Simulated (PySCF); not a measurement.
```xyz
16

O    -2.5799    1.4675    0.7403
Si   -2.6264    0.3460   -0.4423
Si   -1.0737   -1.3318   -0.0810
C     0.6407   -0.5818    0.1278
C     1.3411   -0.3360    1.2728
C     2.5718    0.3227    1.0637
C     2.8000    0.5848   -0.2483
S     1.5151    0.0277   -1.2449
H    -1.7915    1.9543    0.9613
H    -2.4233    1.0199   -1.7335
H    -4.0162   -0.0822   -0.3289
H    -1.2555   -2.1309    1.1410
H    -0.9911   -2.2749   -1.2033
H     0.9843   -0.6301    2.2447
H     3.2527    0.5856    1.8539
H     3.6443    1.0681   -0.6986
```

Geometry: GFN2-xTB.

Level of theory: CAM-B3LYP/def2-SVPD, SCF density, gas phase in PySCF 2.14.0.

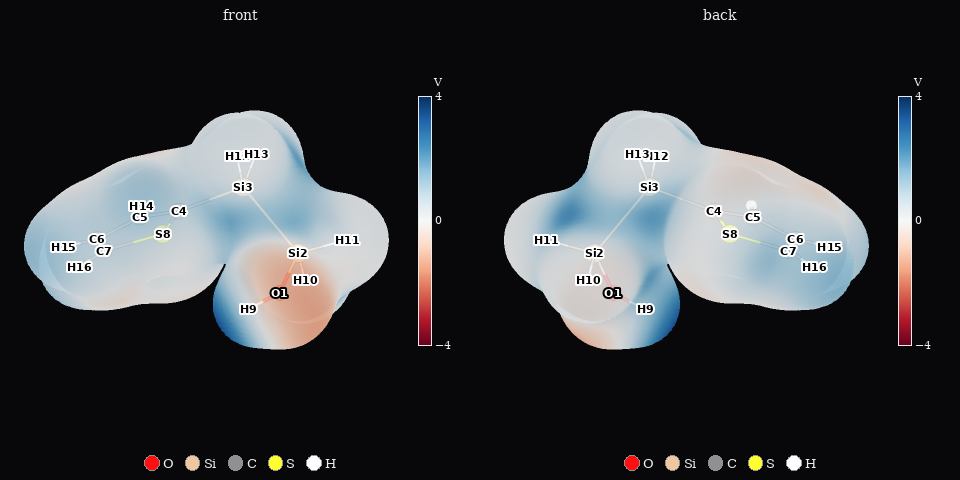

C4H8OSSi2 (SMILES O[SiH2][SiH2]c1cccs1). The molecular electrostatic potential painted on the density surface at 0.004 e/bohr³, seen from the front and from behind; the colour scale runs from red (negative) to blue (positive).

### Where is the surface potential most negative and most positive?

The most negative region (about −1.5 V) lies over O1, the most positive (about +3.2 V) over H9. O1 is a likely acceptor of a hydrogen bond.

### What dipole moment does the calculation give?

Its dipole moment is 1.76 D.

The TDDFT CAM-B3LYP/def2-SVPD run behind this (16 atoms in its input) took 2.2 min (wall time) on one thread of Arm Neoverse N1, with a peak memory of 1.2 GiB. The host was shared, so the time is rough.
